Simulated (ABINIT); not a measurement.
# Vibrational modes of BeH₂

BeH₂ in the cubic space group Fm3̄m, a = 3.907 Å. The arrows show how the atoms move in one of the vibrations at the zone centre; half a period later all arrows turn round. Modes computed with LDA in ABINIT (a plane-wave cutoff of 1034 eV and 12 × 12 × 12 k-points), at the computed lattice constants.

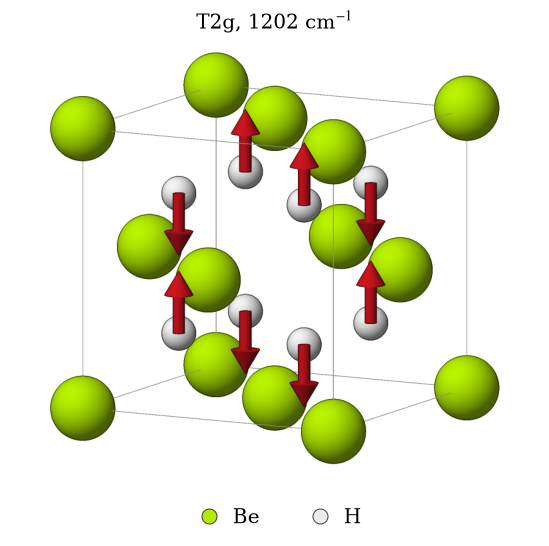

The T2g mode at 1202 cm⁻¹ is threefold, so the motion can also point elsewhere; in it only H atoms move.

The structure was drawn up for calculations; no measured crystal of this kind stands behind it.

Measured cost of this study's runs, whether or not they are used above (ABINIT, LDA, BeH2, 3 atoms, k-mesh 12×12×12, cutoff 38 Ha), on shared hosts:

| run | hardware | wall time |
| --- | --- | --- |
| single point | 4 MPI ranks of Arm Neoverse V2 | 4.9 s |
| zone-centre linear response | 4 MPI ranks of Arm Neoverse V2 | 28 s |
| zone-centre analysis | 1 thread of Arm Neoverse V2 | 0.52 s |

Each time is that of one step. Some steps read the files of earlier runs, which need not all be listed here.
